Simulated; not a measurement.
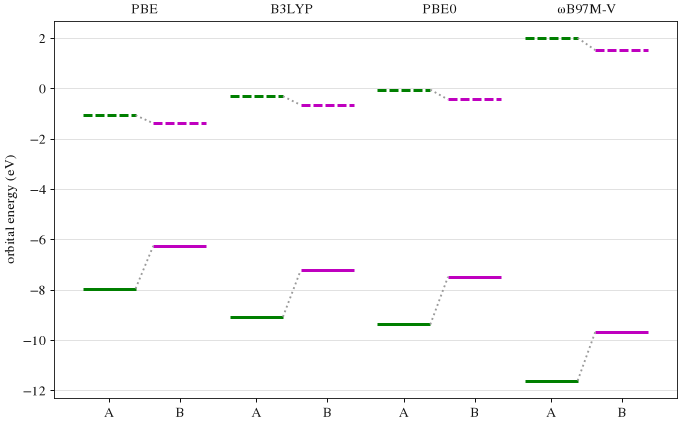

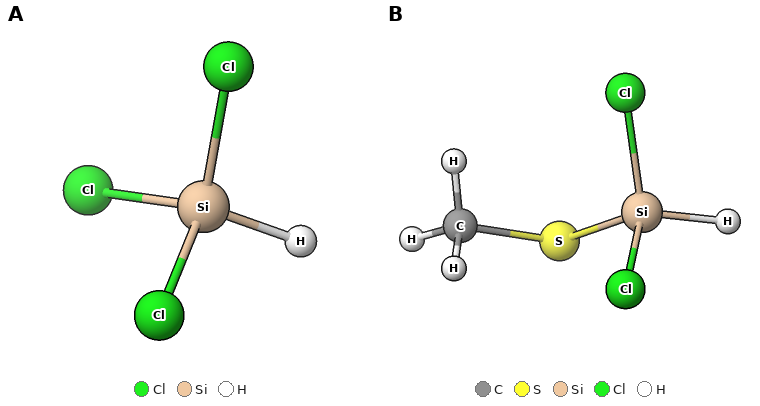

One change: A, SiHCl₃ (SMILES Cl[SiH](Cl)Cl), becomes B, CH₄Cl₂SSi (SMILES CS[SiH](Cl)Cl). Cl on Si is replaced by CH₃S (bound through S). HOMO (solid) and LUMO (dashed) computed in def2-TZVPP at PBE0-D4/def2-TZVP geometries, both minima by their frequencies, gas phase. Empty levels above zero depend strongly on the basis.

What does the change do to HOMO and LUMO?

Answer. PBE: the HOMO rises by 1.70 eV, the LUMO falls by 0.32 eV, and the separation goes from 6.89 to 4.87 eV. B3LYP: the HOMO rises by 1.84 eV, the LUMO falls by 0.34 eV, and the separation goes from 8.76 to 6.58 eV. PBE0: the HOMO rises by 1.89 eV, the LUMO falls by 0.39 eV, and the separation goes from 9.33 to 7.05 eV. ωB97M-V: the HOMO rises by 1.95 eV, the LUMO falls by 0.49 eV, and the separation goes from 13.62 to 11.18 eV.

Do the functionals agree on the effect?

Answer. They agree on the direction for both levels; the HOMO shift lies between 1.70 and 1.95 eV and the LUMO shift between −0.49 and −0.32 eV, while the separations themselves differ by up to 6.7 eV between functionals.

Known limits of this run: one conformer of each flexible molecule.
